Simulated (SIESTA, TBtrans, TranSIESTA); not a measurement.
# Green-function transport: 4 layers of W in Li(100), on the host's in-plane sites, part 5 of 5

Wanted: T(E) and the current-voltage curve of 4 layers of W in Li(100), on the host's in-plane sites. The current runs along the third cell vector; the first and last atoms are layers of the leads.

SIESTA 5.4.2, TranSIESTA 5.4.2 and TBtrans 5.4.2; PBEsol, numerical atomic orbitals (SZP), PseudoDojo norm-conserving files converted to PSML; Green functions with half-infinite leads (the session's first sound run).

So far, transmission at the Fermi level: step 4 (T(E) at 0 V, case first run) 0.811; step 10 (bias 0.3 V) 0.798; step 13 (case bias reversed, bias -0.1 V) 0.811; step 14 (case bias reversed, bias -0.2 V) 0.806; step 16 (case bias reversed, bias -0.3 V) 0.798.

## Step 19: Self-consistent junction, 0 V: mesh = 450

This step: PBEsol, numerical atomic orbitals (SZP), PseudoDojo norm-conserving files converted to PSML; open system by non-equilibrium Green functions (TranSIESTA 5.4.2).

Changed here: mesh cutoff 450 Ry. The real-space mesh must resolve the hardest pseudopotential. The electrode was run again at this level first.

The input, DEV.fdf:

```
SystemLabel DEV
NumberOfAtoms 16
NumberOfSpecies 2
%block ChemicalSpeciesLabel
  1 3 Li
  2 74 W
%endblock ChemicalSpeciesLabel
LatticeConstant 1.0 Ang
%block LatticeVectors
  3.440000 0.000000 0.000000
  0.000000 3.440000 0.000000
  0.000000 0.000000 26.074936
%endblock LatticeVectors
AtomicCoordinatesFormat Ang
%block AtomicCoordinatesAndAtomicSpecies
  0.000000 0.000000 0.860000 1
  1.720000 1.720000 2.580000 1
  0.000000 0.000000 4.300000 1
  1.720000 1.720000 6.020000 1
  0.000000 0.000000 7.740000 1
  1.720000 1.720000 9.460000 1
  0.000000 0.000000 10.999367 2
  1.720000 1.720000 12.358101 2
  0.000000 0.000000 13.716835 2
  1.720000 1.720000 15.075569 2
  0.000000 0.000000 16.614936 1
  1.720000 1.720000 18.334936 1
  0.000000 0.000000 20.054936 1
  1.720000 1.720000 21.774936 1
  0.000000 0.000000 23.494936 1
  1.720000 1.720000 25.214936 1
%endblock AtomicCoordinatesAndAtomicSpecies
XC.Functional GGA
XC.Authors PBEsol
PAO.BasisSize SZP
PAO.EnergyShift 0.01 Ry
PAO.SplitNorm 0.15
Mesh.Cutoff 450 Ry
ElectronicTemperature 300 K
Spin non-polarized
MaxSCFIterations 200
SCF.MustConverge true
SCF.DM.Tolerance 0.002
SCF.H.Tolerance 0.03 eV
TS.SCF.DM.Tolerance 0.0001
TS.SCF.H.Tolerance 2.205e-04 Ry
SCF.Mixer.Method Pulay
SCF.Mixer.Weight 0.05
SCF.Mixer.History 10
WriteMullikenPop 1
PAO.Polarization.NonPerturbative true
%block kgrid.MonkhorstPack
  8 0 0 0.0
  0 8 0 0.0
  0 0 2 0.0
%endblock kgrid.MonkhorstPack
%block TS.Elecs
  Left
  Right
%endblock TS.Elecs
%block TS.Elec.Left
  HS ELEC.TSHS
  DM-init bulk
  chemical-potential Left
  semi-inf-direction -A3
  electrode-position 1
  bulk true
  Eta 0.0001 eV
  Out-of-core true
  tbt.Out-of-core false
%endblock TS.Elec.Left
%block TS.Elec.Right
  HS ELEC.TSHS
  DM-init bulk
  chemical-potential Right
  semi-inf-direction +A3
  electrode-position end -1
  bulk true
  Eta 0.0001 eV
  Out-of-core true
  tbt.Out-of-core false
%endblock TS.Elec.Right
%block TS.ChemPots
  Left
  Right
%endblock TS.ChemPots
%block TS.ChemPot.Left
  mu V/2
  contour.eq
    begin
      C-Left
      T-Left
    end
%endblock TS.ChemPot.Left
%block TS.Contour.C-Left
  part circle
  from -100.0 eV + V/2 to -10 kT + V/2
  points 40
  method g-legendre
%endblock TS.Contour.C-Left
%block TS.Contour.T-Left
  part tail
  from prev to inf
  points 10
  method g-fermi
%endblock TS.Contour.T-Left
%block TS.ChemPot.Right
  mu -V/2
  contour.eq
    begin
      C-Right
      T-Right
    end
%endblock TS.ChemPot.Right
%block TS.Contour.C-Right
  part circle
  from -100.0 eV - V/2 to -10 kT - V/2
  points 40
  method g-legendre
%endblock TS.Contour.C-Right
%block TS.Contour.T-Right
  part tail
  from prev to inf
  points 10
  method g-fermi
%endblock TS.Contour.T-Right
TS.Elecs.Neglect.Principal true
TS.Contours.Eq.Pole 2.5 eV
%block TS.Contours.nEq
  neq
%endblock TS.Contours.nEq
%block TS.Contour.nEq.neq
  part line
  from -|V|/2 - 5 kT to |V|/2 + 5 kT
  delta 0.02 eV
  method mid-rule
%endblock TS.Contour.nEq.neq
Diag.ParallelOverK true
SaveElectrostaticPotential true
DM.UseSaveDM true
SolutionMethod transiesta
TS.Voltage 0 eV
TS.SCF.dQ.Converge false
TS.Contours.nEq.Eta 0.005 eV
```

Started as:

```bash
> OMP_NUM_THREADS=1 mpirun -n 4 siesta DEV.fdf > main.v0.scf0.out
```

Output:

```text
[...]
initatomlists: Number of atoms, orbitals, and projectors:     16   112   224
siesta: k-grid: Number of k-points = 77
ts: Voltage                                         =    0.0000 Volts
Attempting to read DM, EDM from TSDE file... Failed...
Attempting to read DM from file... Failed...
InitMesh: MESH = 48 x 48 x 360 = 829440
[...]
iscf     Eharris(eV)        E_KS(eV)     FreeEng(eV)     dDmax    Ef(eV) dHmax(eV)
[...]
ts-scf:   18   -10722.559086   -10722.473614   -10722.473614  0.000538 -6.099878  0.058436
[...]
ts-scf:   20   -10722.391815   -10722.413791   -10722.413791  0.000138 -6.099878  0.000212
ts-q:    67.475    11.396     0.569    11.396     0.569  0.878E-02
ts-scf:   21   -10722.413994   -10722.413885   -10722.413885  0.000004 -6.099878  0.000271
[...]
SCF Convergence by DM+H criterion
max |DM_out - DM_in|         :     0.0000038010
max |H_out - H_in|      (eV) :     0.0002708521
     Q(TS) - Q(dev)          :     0.0087750074
SCF cycle converged after 21 iterations
Total charge                  [Q]  :     92.00878
Excess charge                [dQ]  :  8.77501E-03
siesta:         Total =  -10578.973901
siesta:         Fermi =      -6.099878
Job completed
```

The job ended after 97 s (4 MPI ranks of Arm Neoverse V1, shared host; peak memory 1.2 GiB).

Numbers from this step:

* excess charge of the open region: 0.00878 e

The open region is not held to a fixed charge; it ends 0.0088 electron over neutrality, which is small. The largest force on an atom between the electrode layers and over 3 Å from them is 3.4 eV/Å, so this geometry lies far from its minimum at this level.

## Step 20: T(E) at 0 V: mesh = 450

This step: PBEsol, numerical atomic orbitals (SZP), PseudoDojo norm-conserving files converted to PSML; open system by non-equilibrium Green functions (TBtrans 5.4.2).

The input, TBT.fdf:

```
TS.Voltage 0 eV
%block TBT.k
  14 0 0 0.0
  0 14 0 0.0
  0 0 1 0.0
%endblock TBT.k
%block TBT.Contour.line
  from -1.02 eV to 1.02 eV
  delta 0.04 eV
  method mid-rule
%endblock TBT.Contour.line
TBT.T.Bulk true
TBT.DOS.Gf true
TBT.T.Eig 0
TBT.Elecs.Eta 0.0001 eV
%include DEV.fdf
```

Started as:

```bash
> OMP_NUM_THREADS=1 mpirun -n 4 tbtrans TBT.fdf > main.v0.tbt0.out
```

Output:

```text
[set-up: chosen lines alone; mixer, timer, moment and ruler lines and repeats of a warning are left out throughout]
                           *  WELCOME TO TBtrans  *
reinit: Reading from file TBT.fdf
reinit: System Label: DEV
tbt: Number of transport k-points = 100
tbt: Electronic temperature (reference)             =  300.0000 K
tbt: No applied bias
tbt:           >> Electrodes <<
tbt: >> Left
tbt:   Chemical shift                               =    0.000000 eV
tbt:   Electronic temperature                       =  300.000000 K
[...]
Overlap          :  S(19,1964)|@R=2 = -0.667E-05
 Right principal cell is extending out with 64 elements:
    Atom 1 connects with atom 4
    Orbital 4 connects with orbital 19
    Hamiltonian value: |H(4,2959)|@R=-2 =  0.228E-02 eV
    Overlap          :  S(4,2959)|@R=-2 = -0.667E-05
Region (8): [A]-device
  [ 5 -- 12 ]
  [ 1 -- 4 ]
  [ 13 -- 16 ]
Region (2): [TRI] device region
tbt: [memory] sum of electrode and sparse: 2.252 MB
tbt: Estimated file size of DEV.TBT.nc: 2.245 MB
[...]
Currents (ensure entire Fermi function window):
Left -> Right, V [V] / I [A]:  0.00000     V /  0.00000     A
Left -> Right, V [V] / P [W]:  0.00000     V /  0.00000     W
```

The job ended after 4.9 s (4 MPI ranks; peak memory 0.22 GiB).

This step gave:

| Item | Value |
| --- | --- |
| transmission at the Fermi level | 0.8112 |

One spin. Transmission against energy, zero at the Fermi level:

```
energy (eV)  transmission
     -1.000         0.550
     -0.920         0.530
     -0.800         0.548
     -0.720         0.590
     -0.640         0.613
     -0.600         0.592
     -0.520         0.512
     -0.400         0.578
     -0.320         0.606
     -0.200         0.691
     -0.120         0.755
      0.000         0.811
      0.080         0.863
      0.120         0.811
      0.200         0.754
      0.320         0.753
      0.400         0.696
      0.480         0.617
      0.600         0.510
      0.720         0.387
      0.800         0.366
      0.880         0.322
      1.000         0.339
```

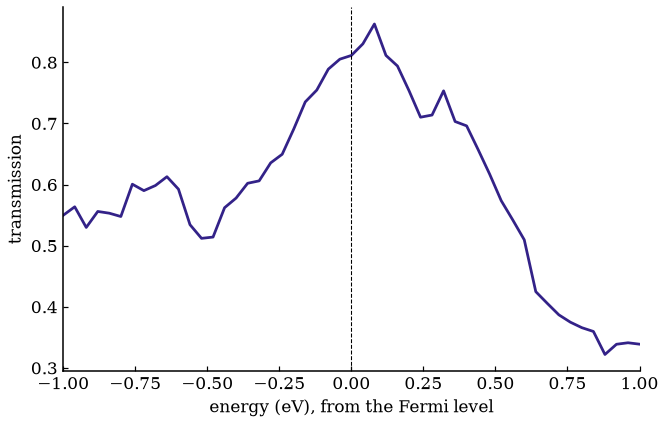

Transmission against energy.

The conductance is 0.815 G0, within 0.5 % of that of the case first run. Per area that is a resistance of 0.00187 Ω µm², or 0.628 fΩ m² once the contact resistance of the lead's 1.225 channels (thermal mean) is taken off.

## Step 21: The I-V curve, case mesh cutoff 450 Ry

This step: PBEsol, numerical atomic orbitals (SZP), PseudoDojo norm-conserving files converted to PSML; open system by non-equilibrium Green functions (SIESTA post-processed).

Table of current through one cell, both spins by bias:

```csv
bias (V),self-consistent (μA),from the zero-bias transmission (μA)
0.0000,0,0
0.1000,6.22,6.31
0.2000,12.4,12.6
```

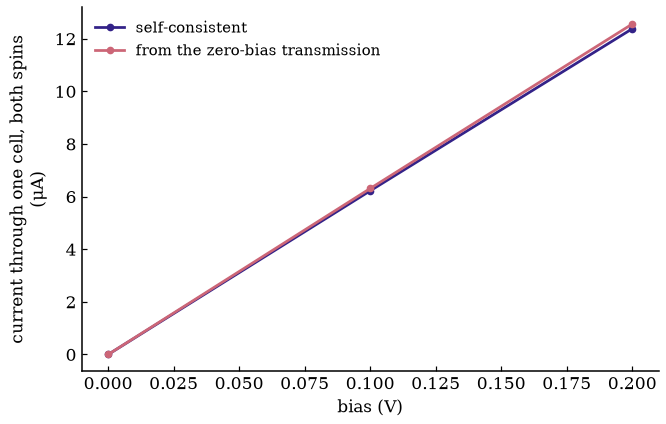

Current through one cell, both spins against bias.

## Step 22: Results

```json
{
  "conductance, first run": "0.815 G₀",
  "conductance, mesh cutoff 450 Ry": "0.815 G₀",
  "current at 0.3 V, first run": "17.9 μA",
  "current at -0.3 V, bias reversed": "-17.9 μA",
  "current at 0.2 V, mesh cutoff 450 Ry": "12.4 μA"
}
```

What this shows: The junction conducts 0.815 G0 at zero bias and carries 17.9 μA at 0.3 V. At ±0.3 V the two polarities carry the same current, as the symmetry of the junction demands. In the case first run the junction passes 66 % of what the lead's channels allow. At 0.3 V the self-consistent current is 0.96 times what the zero-bias transmission gives. The geometry stands as built, unrelaxed; at zero bias the first case bears forces up to 3.4 eV/Å on atoms away from the electrode layers. The transverse mesh and the energy step were not refined, so the conductance is not shown to be converged. TranSIESTA warns that the electrodes have fewer than the 20 k-points along the current that it recommends. The film keeps the host's in-plane lattice and layer stacking, a strained phase that need not be stable. Spin-orbit coupling is left out. Of the session's 28 records, 9 are not shown: repeated electrode runs and relaxations, cycles of the same form as earlier ones, some side tests of settings, or summaries that rest on unsound runs.

[Logs are printed without paths, hosts, clocks, repeated set-up lines and the standing remarks that a program may print on its own settings, such as how far it seeks lower states.]

[Hosts, paths, dates, database ids (printed as entryN), source tags and the programs' standing remarks are cut or masked in the printed files.]

[The hand estimate by Mott's formula is printed only where it lies within 25 % of the full integral.]
